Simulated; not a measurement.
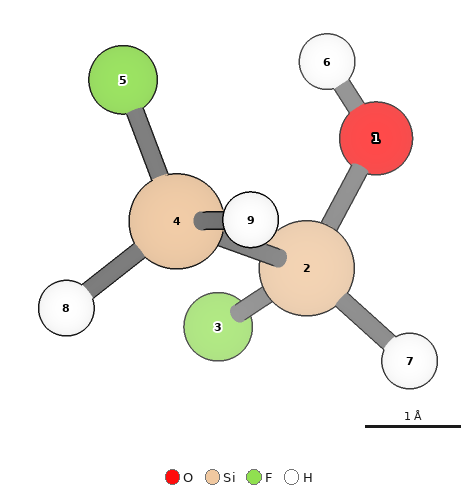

**Figure 1.** The structure as given in the input (ball-and-stick view, seen at an oblique angle; atoms are numbered from 1 in the order of the input). Bond lengths as drawn: F–Si 1.60 to 1.61 Å, H–O 0.96 Å, H–Si 1.48 to 1.49 Å, O–Si 1.63 Å and Si–Si 2.36 Å.

# Geometry relaxation of Si2H4OF2

The run: geometry relaxation of Si2H4OF2, SMILES O[SiH](F)[SiH2]F. Method and program: HF/6-31G*, RHF.

The geometry comes from this level: PBE0-D4/def2-TZVP. Figures and captions count atoms from 1; the log counts them from 0 in places.

**Input file**
```yaml
crystal:
  periodic: [false, false, false]
  atoms:
    - symbol: O
      position_ang: [0.844300, 1.766700, -0.485000]
    - symbol: Si
      position_ang: [0.969400, 0.137800, -0.453100]
    - symbol: F
      position_ang: [0.986700, -0.459700, -1.938500]
    - symbol: Si
      position_ang: [-0.894000, -0.772400, 0.668300]
    - symbol: F
      position_ang: [-2.133900, 0.202600, 0.333800]
    - symbol: H
      position_ang: [-0.014200, 2.154900, -0.665100]
    - symbol: H
      position_ang: [2.284600, -0.163900, 0.153800]
    - symbol: H
      position_ang: [-1.253000, -2.143900, 0.226600]
    - symbol: H
      position_ang: [-0.701500, -0.768300, 2.142300]
basis:
  gaussian:
    orbitals: "6-31G*"
hamiltonian:
  xc: hf
output:
  orbitals: {seedname: orbitals}
relax:
  f_tol: 0.002
```

Launched with:
```bash
dft run run.yaml --threads 1 --pin off --max-ram 3480MiB --events-out events.jsonl --progress --plain --runs-dir runs
```

**Log**
```
The last accepted step is kept in runs//last_step.txt (removed where the run ends without a failure and the disk answers)
Functional definition: HF
  name "HF"
  exchange = exact_x
  correlation = 0
890 factors; integrals over basis functions are off by at most 6.8e-4 eV
mean field evaluation 1: about -23236.1597 eV, gradient 4.5e1 eV
mean field evaluation 2: about -23236.2291 eV, gradient 4.5e1 eV
mean field evaluation 4: about -23240.1388 eV, gradient 2.7e0 eV
mean field evaluation 8: about -23240.1727 eV, gradient 1.9e-1 eV
mean field -23240.17279660 eV, -854.0605975203 hartree, gradient 2.3e-5 eV, S^2 0.000000; 0 other end points of the search recorded, 0 dependent functions left out
the calculation of the forces begins
reference -23240.17279660 eV, -854.0605975203 hartree; 29, 29 occupied and 62, 62 virtual orbitals, 890 factors
relax step   1: F+E_penalty+E_count = -23240.17279660 eV  Δ(F+E_penalty+E_count) = +0.000e0 eV  max|allowed force component| = 6.559e-1 eV/Å  Δτ_max = 0.0000 Å  (33 SCF iters, accepted)
these checks for a lower state are left out or cut short: starts, cluster_reference, orbital_swaps, neighbouring_geometries, increment
890 factors; integrals over basis functions are off by at most 6.7e-4 eV
mean field evaluation 16: about -23240.1849 eV, gradient 2.0e-4 eV
mean field -23240.18485597 eV, -854.0610406939 hartree, gradient 2.6e-5 eV, S^2 0.000000; 0 other end points of the search recorded, 0 dependent functions left out
[... from here on the field's lines of each further geometry are left out, up to the last ...]
relax step   2: F+E_penalty+E_count = -23240.18485597 eV  Δ(F+E_penalty+E_count) = -1.206e-2 eV  max|allowed force component| = 1.730e-1 eV/Å  Δτ_max = 0.0473 Å  (32 SCF iters, accepted)
relax step   3: F+E_penalty+E_count = -23240.18593979 eV  Δ(F+E_penalty+E_count) = -1.084e-3 eV  max|allowed force component| = 1.267e-1 eV/Å  Δτ_max = 0.0423 Å  (31 SCF iters, accepted)
relax step   4: F+E_penalty+E_count = -23240.18717726 eV  Δ(F+E_penalty+E_count) = -1.237e-3 eV  max|allowed force component| = 7.091e-2 eV/Å  Δτ_max = 0.0100 Å  (24 SCF iters, accepted)
relax step   5: F+E_penalty+E_count = -23240.18788520 eV  Δ(F+E_penalty+E_count) = -7.079e-4 eV  max|allowed force component| = 4.545e-2 eV/Å  Δτ_max = 0.0186 Å  (25 SCF iters, accepted)
relax step   6: F+E_penalty+E_count = -23240.18884971 eV  Δ(F+E_penalty+E_count) = -9.645e-4 eV  max|allowed force component| = 7.698e-2 eV/Å  Δτ_max = 0.0395 Å  (31 SCF iters, accepted)
relax step   7: F+E_penalty+E_count = -23240.18963327 eV  Δ(F+E_penalty+E_count) = -7.836e-4 eV  max|allowed force component| = 1.272e-1 eV/Å  Δτ_max = 0.0395 Å  (31 SCF iters, accepted)
relax step   8: F+E_penalty+E_count = -23240.19038236 eV  Δ(F+E_penalty+E_count) = -7.491e-4 eV  max|allowed force component| = 1.456e-1 eV/Å  Δτ_max = 0.0404 Å  (31 SCF iters, accepted)
relax step   9: F+E_penalty+E_count = -23240.19096339 eV  Δ(F+E_penalty+E_count) = -5.810e-4 eV  max|allowed force component| = 1.197e-1 eV/Å  Δτ_max = 0.0344 Å  (31 SCF iters, accepted)
relax step  10: F+E_penalty+E_count = -23240.19135403 eV  Δ(F+E_penalty+E_count) = -3.906e-4 eV  max|allowed force component| = 6.397e-2 eV/Å  Δτ_max = 0.0300 Å  (31 SCF iters, accepted)
relax step  11: F+E_penalty+E_count = -23240.19140301 eV  Δ(F+E_penalty+E_count) = -4.898e-5 eV  max|allowed force component| = 4.126e-2 eV/Å  Δτ_max = 0.0211 Å  (32 SCF iters, accepted)
relax step  12: F+E_penalty+E_count = -23240.19153238 eV  Δ(F+E_penalty+E_count) = -1.294e-4 eV  max|allowed force component| = 2.891e-2 eV/Å  Δτ_max = 0.0103 Å  (24 SCF iters, accepted)
relax step  13: F+E_penalty+E_count = -23240.19156649 eV  Δ(F+E_penalty+E_count) = -3.410e-5 eV  max|allowed force component| = 5.850e-3 eV/Å  Δτ_max = 0.0100 Å  (24 SCF iters, accepted)
relax step  14: F+E_penalty+E_count = -23240.19157682 eV  Δ(F+E_penalty+E_count) = -1.034e-5 eV  max|allowed force component| = 2.716e-3 eV/Å  Δτ_max = 0.0047 Å  (25 SCF iters, accepted)
the calculation of the forces begins
reference -23240.19157876 eV, -854.0612877519 hartree; 29, 29 occupied and 62, 62 virtual orbitals, 890 factors
relax step  15: F+E_penalty+E_count = -23240.19157876 eV  Δ(F+E_penalty+E_count) = -1.937e-6 eV  max|allowed force component| = 1.583e-3 eV/Å  Δτ_max = 0.0016 Å  (20 SCF iters, accepted)
```

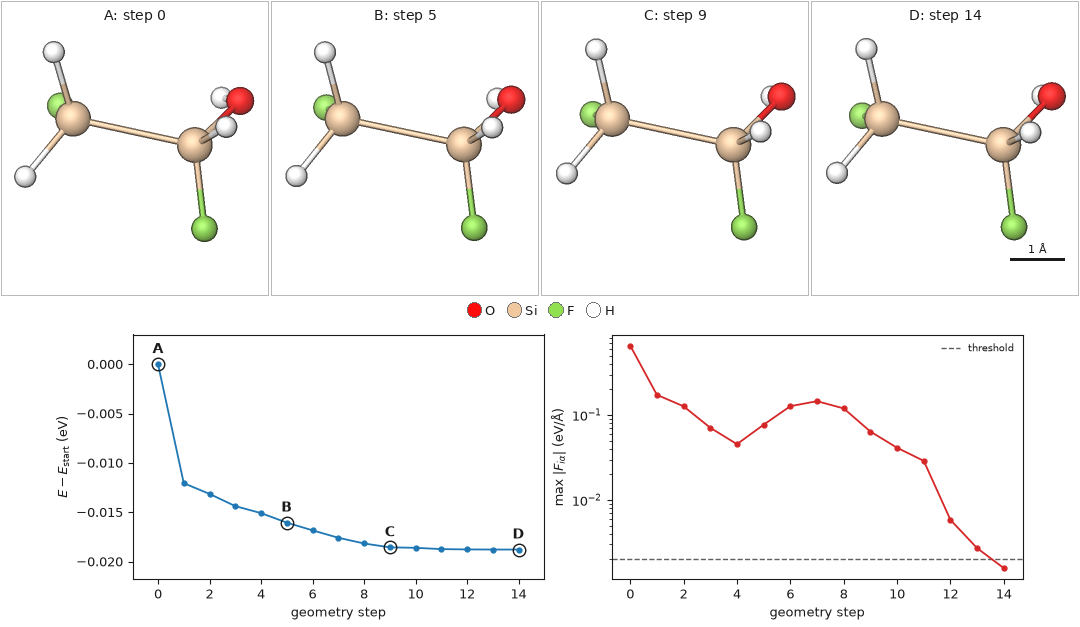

**Figure 2.** Frames of the relaxation (ball-and-stick view, seen at a tilt) above the curves, on which the letters mark them (the first geometry is step 0 here and step 1 in the log).

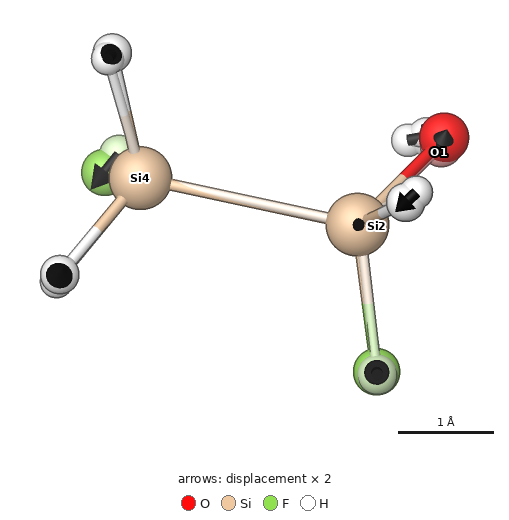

**Figure 3.** Start (faint) and end (solid) with the displacements as black arrows, magnified 2 times (ball-and-stick view, seen at a tilt). The two geometries are laid on each other by the best rigid fit. Over 14 geometry steps the energy falls by 0.019 eV. The largest force component goes from 0.66 to 0.0016 eV/Å. The atom that moves furthest after the best rigid fit is F5 (0.24 Å). By element the largest moves are F 0.24 Å, H 0.22 Å, O 0.12 Å, Si 0.05 Å. Distances before and after: Si2–H7 1.480 → 1.467 Å, Si2–Si4 2.358 → 2.345 Å, Si4–H9 1.487 → 1.474 Å, O1–H6 0.959 → 0.947 Å. Among the angles that change: Si4–Si2–H7 115.4° → 112.5°, O1–Si2–Si4 109.5° → 112.0°, Si2–Si4–F5 106.0° → 108.5°. (Atoms are counted from 1 in the order of the input.)

```
890 factors; integrals over basis functions are off by at most 6.6e-4 eV
mean field -23240.19157876 eV, -854.0612877519 hartree, gradient 8.1e-5 eV, S^2 0.000000; 1 other end points of the search recorded, 0 dependent functions left out
the calculation of the forces begins
reference -23240.19157876 eV, -854.0612877519 hartree; 29, 29 occupied and 62, 62 virtual orbitals, 890 factors
Total energy: -23240.19157876 eV, -854.0612877519 hartree
Atom 0 at     0.919515     1.780086    -0.390591 Å, force    -0.000551     0.001583    -0.000372 eV/Å
Atom 1 at     0.923167     0.146774    -0.457538 Å, force     0.000178    -0.001359     0.000423 eV/Å
Atom 2 at     0.860222    -0.338703    -1.978364 Å, force     0.000135     0.000172    -0.000164 eV/Å
Atom 3 at    -0.909761    -0.783266     0.671808 Å, force     0.000420    -0.000150    -0.000087 eV/Å
Atom 4 at    -2.234317     0.012312     0.236026 Å, force    -0.000302     0.000185     0.000136 eV/Å
Atom 5 at     0.164432     2.267859    -0.689352 Å, force     0.000431    -0.000486     0.000153 eV/Å
Atom 6 at     2.206678    -0.288455     0.103793 Å, force     0.000101     0.000117    -0.000128 eV/Å
Atom 7 at    -1.095669    -2.210503     0.358114 Å, force    -0.000276    -0.000046    -0.000009 eV/Å
Atom 8 at    -0.745867    -0.632305     2.129204 Å, force    -0.000136    -0.000016     0.000047 eV/Å
Dipole moment:    -0.018908    -0.047966     0.216747 e Å
```

**Trajectory as extended XYZ (Å, eV, eV/Å), 15 frames, from step=1 to step=15**
```
9
Properties=species:S:1:pos:R:3:forces:R:3 step=1 energy=-23240.17280
O     0.8443    1.7667   -0.4850   -0.6559   0.2592  -0.1291
Si    0.9694    0.1378   -0.4531    0.2279  -0.1542   0.0343
F     0.9867   -0.4597   -1.9385   -0.0277   0.0652   0.1466
Si   -0.8940   -0.7724    0.6683   -0.1034  -0.0827   0.0794
F    -2.1339    0.2026    0.3338    0.1499  -0.0948   0.0283
H    -0.0142    2.1549   -0.6651    0.5994  -0.2106   0.0997
H     2.2846   -0.1639    0.1538   -0.2848  -0.0026  -0.0840
H    -1.2530   -2.1439    0.2266    0.0996   0.2327   0.0870
H    -0.7015   -0.7683    2.1423   -0.0049  -0.0121  -0.2623
9
Properties=species:S:1:pos:R:3:forces:R:3 step=2 energy=-23240.18486
O     0.8443    1.7738   -0.4853   -0.1730   0.0102  -0.0328
Si    0.9558    0.1432   -0.4491    0.1240  -0.0956  -0.0167
F     0.9735   -0.4565   -1.9316   -0.0017   0.0584   0.0537
Si   -0.8883   -0.7750    0.6673   -0.1189   0.0692  -0.0056
F    -2.1293    0.1958    0.3351    0.0356  -0.0731   0.0365
H     0.0031    2.1688   -0.6831    0.1441  -0.0133   0.0142
H     2.2458   -0.1835    0.1724   -0.0328   0.0201  -0.0328
H    -1.2308   -2.1400    0.2282    0.0243   0.0335   0.0211
H    -0.6856   -0.7728    2.1291   -0.0016  -0.0095  -0.0377
9
Properties=species:S:1:pos:R:3:forces:R:3 step=3 energy=-23240.18594
O     0.8494    1.7711   -0.4795    0.0367  -0.0464   0.0048
Si    0.9572    0.1400   -0.4494   -0.0060   0.0400  -0.0580
F     0.9791   -0.4493   -1.9348   -0.0093   0.0224   0.0297
Si   -0.8956   -0.7643    0.6637   -0.1268  -0.0105   0.0142
F    -2.1634    0.1768    0.3514    0.1104  -0.0399  -0.0034
H     0.0178    2.1708   -0.6916   -0.0297   0.0675  -0.0267
H     2.2421   -0.1907    0.1715    0.0167  -0.0140   0.0193
H    -1.2161   -2.1330    0.2314   -0.0071  -0.0395  -0.0189
H    -0.6820   -0.7678    2.1205    0.0151   0.0202   0.0389
9
Properties=species:S:1:pos:R:3:forces:R:3 step=4 energy=-23240.18718
O     0.8521    1.7740   -0.4795   -0.0104  -0.0459   0.0026
Si    0.9536    0.1424   -0.4494    0.0240   0.0009  -0.0202
F     0.9747   -0.4461   -1.9348   -0.0131   0.0217   0.0145
Si   -0.8958   -0.7704    0.6663   -0.0709   0.0277  -0.0114
F    -2.1571    0.1752    0.3463    0.0524  -0.0363   0.0081
H     0.0232    2.1780   -0.6959   -0.0013   0.0502  -0.0177
H     2.2379   -0.1918    0.1723    0.0150  -0.0051   0.0096
H    -1.2175   -2.1397    0.2337    0.0000  -0.0197  -0.0037
H    -0.6826   -0.7678    2.1241    0.0044   0.0066   0.0181
9
Properties=species:S:1:pos:R:3:forces:R:3 step=5 energy=-23240.18788
O     0.8580    1.7768   -0.4761   -0.0308  -0.0454   0.0039
Si    0.9498    0.1443   -0.4491    0.0221  -0.0051   0.0131
F     0.9678   -0.4389   -1.9360   -0.0142   0.0115  -0.0083
Si   -0.8982   -0.7742    0.6682   -0.0101   0.0320  -0.0229
F    -2.1615    0.1649    0.3431    0.0073  -0.0187   0.0079
H     0.0359    2.1889   -0.7040    0.0127   0.0355  -0.0113
H     2.2329   -0.1968    0.1720    0.0145  -0.0018   0.0058
H    -1.2127   -2.1468    0.2387    0.0024  -0.0091   0.0037
H    -0.6835   -0.7645    2.1262   -0.0039   0.0011   0.0081
9
Properties=species:S:1:pos:R:3:forces:R:3 step=6 energy=-23240.18885
O     0.8712    1.7812   -0.4652   -0.0770  -0.0284  -0.0035
Si    0.9429    0.1471   -0.4485    0.0044   0.0119   0.0507
F     0.9507   -0.4217   -1.9402   -0.0123  -0.0067  -0.0387
Si   -0.9033   -0.7786    0.6707    0.0716   0.0119  -0.0259
F    -2.1772    0.1385    0.3354   -0.0469   0.0124   0.0013
H     0.0648    2.2110   -0.7193    0.0595  -0.0079   0.0091
H     2.2240   -0.2103    0.1687    0.0103   0.0010   0.0004
H    -1.1966   -2.1602    0.2523    0.0044   0.0065   0.0100
H    -0.6881   -0.7531    2.1292   -0.0140  -0.0008  -0.0033
9
Properties=species:S:1:pos:R:3:forces:R:3 step=7 energy=-23240.18963
O     0.8850    1.7842   -0.4489   -0.1272  -0.0020  -0.0224
Si    0.9366    0.1486   -0.4480   -0.0125   0.0425   0.0466
F     0.9279   -0.4012   -1.9469   -0.0062  -0.0136  -0.0394
Si   -0.9072   -0.7813    0.6724    0.0930  -0.0117  -0.0176
F    -2.1957    0.1070    0.3201   -0.0558   0.0220  -0.0023
H     0.0960    2.2326   -0.7288    0.1183  -0.0623   0.0376
H     2.2171   -0.2281    0.1598    0.0035   0.0022  -0.0040
H    -1.1737   -2.1745    0.2720    0.0052   0.0210   0.0117
H    -0.6977   -0.7336    2.1315   -0.0183   0.0019  -0.0101
9
Properties=species:S:1:pos:R:3:forces:R:3 step=8 energy=-23240.19038
O     0.8962    1.7843   -0.4299   -0.1436   0.0117  -0.0382
Si    0.9327    0.1480   -0.4488   -0.0142   0.0652   0.0000
F     0.9044   -0.3814   -1.9559    0.0019  -0.0045  -0.0016
Si   -0.9083   -0.7820    0.6727    0.0387  -0.0242  -0.0009
F    -2.2105    0.0780    0.2963   -0.0095   0.0013   0.0032
H     0.1200    2.2467   -0.7246    0.1456  -0.0925   0.0541
H     2.2155   -0.2465    0.1442   -0.0100   0.0024  -0.0075
H    -1.1494   -2.1872    0.2961    0.0068   0.0362   0.0115
H    -0.7119   -0.7060    2.1330   -0.0157   0.0045  -0.0205
9
Properties=species:S:1:pos:R:3:forces:R:3 step=9 energy=-23240.19096
O     0.9032    1.7821   -0.4123   -0.1116   0.0056  -0.0390
Si    0.9302    0.1461   -0.4517    0.0011   0.0695  -0.0273
F     0.8871   -0.3647   -1.9655    0.0039   0.0030   0.0240
Si   -0.9075   -0.7816    0.6720   -0.0213  -0.0306   0.0171
F    -2.2186    0.0555    0.2716    0.0236  -0.0132   0.0056
H     0.1341    2.2528   -0.7110    0.1197  -0.0779   0.0466
H     2.2151   -0.2630    0.1276   -0.0162   0.0028  -0.0081
H    -1.1295   -2.1966    0.3198    0.0072   0.0377   0.0093
H    -0.7257   -0.6768    2.1326   -0.0065   0.0030  -0.0282
9
Properties=species:S:1:pos:R:3:forces:R:3 step=10 energy=-23240.19135
O     0.9106    1.7809   -0.3988   -0.0614  -0.0141  -0.0271
Si    0.9266    0.1457   -0.4550    0.0188   0.0494  -0.0147
F     0.8737   -0.3507   -1.9730    0.0010   0.0046   0.0132
Si   -0.9079   -0.7825    0.6711   -0.0353  -0.0161   0.0210
F    -2.2257    0.0345    0.2513    0.0255  -0.0179   0.0063
H     0.1477    2.2588   -0.6982    0.0640  -0.0379   0.0258
H     2.2112   -0.2773    0.1146   -0.0129   0.0040  -0.0055
H    -1.1125   -2.2049    0.3404    0.0048   0.0322   0.0084
H    -0.7352   -0.6507    2.1307   -0.0045  -0.0043  -0.0273
9
Properties=species:S:1:pos:R:3:forces:R:3 step=11 energy=-23240.19140
O     0.9178    1.7801   -0.3929   -0.0005  -0.0253  -0.0096
Si    0.9255    0.1460   -0.4583    0.0097   0.0330   0.0129
F     0.8649   -0.3428   -1.9781   -0.0050   0.0014   0.0044
Si   -0.9089   -0.7797    0.6719   -0.0263  -0.0413   0.0140
F    -2.2337    0.0183    0.2403    0.0192   0.0025  -0.0024
H     0.1579    2.2621   -0.6888    0.0004   0.0107  -0.0003
H     2.2101   -0.2855    0.1040   -0.0085  -0.0021   0.0000
H    -1.0973   -2.2061    0.3538    0.0001   0.0072  -0.0037
H    -0.7478   -0.6386    2.1312    0.0110   0.0138  -0.0152
9
Properties=species:S:1:pos:R:3:forces:R:3 step=12 energy=-23240.19153
O     0.9209    1.7809   -0.3897    0.0097  -0.0289   0.0018
Si    0.9237    0.1473   -0.4579   -0.0016  -0.0079   0.0071
F     0.8587   -0.3385   -1.9785    0.0031   0.0056  -0.0047
Si   -0.9098   -0.7836    0.6711    0.0007   0.0129   0.0002
F    -2.2342    0.0113    0.2328    0.0059  -0.0053   0.0032
H     0.1634    2.2660   -0.6855   -0.0164   0.0209  -0.0068
H     2.2074   -0.2892    0.1020   -0.0001   0.0016   0.0002
H    -1.0956   -2.2116    0.3605    0.0021   0.0039  -0.0010
H    -0.7460   -0.6289    2.1282   -0.0034  -0.0028   0.0000
9
Properties=species:S:1:pos:R:3:forces:R:3 step=13 energy=-23240.19157
O     0.9198    1.7803   -0.3888    0.0041   0.0028  -0.0016
Si    0.9222    0.1471   -0.4572    0.0021  -0.0007   0.0005
F     0.8587   -0.3372   -1.9784   -0.0004   0.0017   0.0010
Si   -0.9100   -0.7839    0.6723   -0.0059   0.0023  -0.0035
F    -2.2357    0.0098    0.2364    0.0023  -0.0007   0.0001
H     0.1685    2.2705   -0.6929   -0.0032  -0.0030   0.0005
H     2.2058   -0.2890    0.1036   -0.0008  -0.0004  -0.0001
H    -1.0943   -2.2113    0.3586    0.0004  -0.0015   0.0008
H    -0.7466   -0.6323    2.1295    0.0014  -0.0005   0.0023
9
Properties=species:S:1:pos:R:3:forces:R:3 step=14 energy=-23240.19158
O     0.9201    1.7802   -0.3905   -0.0002   0.0000   0.0015
Si    0.9229    0.1469   -0.4575   -0.0001   0.0014  -0.0027
F     0.8595   -0.3381   -1.9784    0.0003  -0.0004   0.0005
Si   -0.9099   -0.7834    0.6718    0.0005  -0.0005   0.0011
F    -2.2350    0.0110    0.2356   -0.0003   0.0009  -0.0003
H     0.1657    2.2689   -0.6895    0.0002  -0.0021  -0.0001
H     2.2064   -0.2889    0.1035   -0.0007   0.0002   0.0001
H    -1.0950   -2.2110    0.3588    0.0004   0.0005  -0.0003
H    -0.7463   -0.6318    2.1292   -0.0002   0.0000   0.0002
9
Properties=species:S:1:pos:R:3:forces:R:3 step=15 energy=-23240.19158
O     0.9195    1.7801   -0.3906   -0.0006   0.0016  -0.0004
Si    0.9232    0.1468   -0.4575    0.0002  -0.0014   0.0004
F     0.8602   -0.3387   -1.9784    0.0001   0.0002  -0.0002
Si   -0.9098   -0.7833    0.6718    0.0004  -0.0001  -0.0001
F    -2.2343    0.0123    0.2360   -0.0003   0.0002   0.0001
H     0.1644    2.2679   -0.6894    0.0004  -0.0005   0.0002
H     2.2067   -0.2885    0.1038    0.0001   0.0001  -0.0001
H    -1.0957   -2.2105    0.3581   -0.0003   0.0000   0.0000
H    -0.7459   -0.6323    2.1292   -0.0001   0.0000   0.0000
```

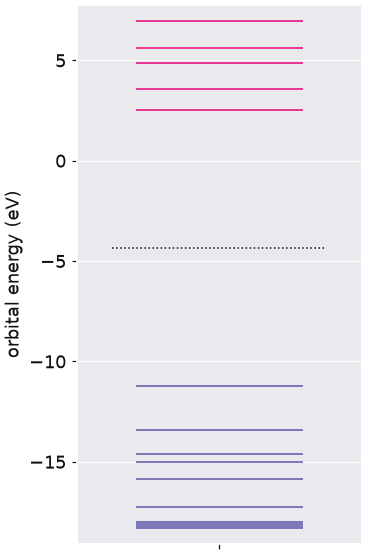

**Figure 4.** Orbital energies near the frontier; the dotted line parts filled from empty levels, and levels within 0.02 eV of each other stand side by side. Highest filled −11.21 eV, lowest empty 2.52 eV, 13.73 eV apart.

**Results in brief**

- outcome: converged
- total energy: −854.061288 hartree
- basis functions: 91
- largest force: 0.002 eV/Å
- SCF solution under orbital rotations: stable
- HOMO: −11.21 eV
- LUMO: 2.52 eV
- dipole moment: 1.07 D
- hardware: 1 thread of Intel Xeon (Granite Rapids), 16 GiB of memory available, shared host
- wall time: 19 s
- peak memory: 0.19 GiB
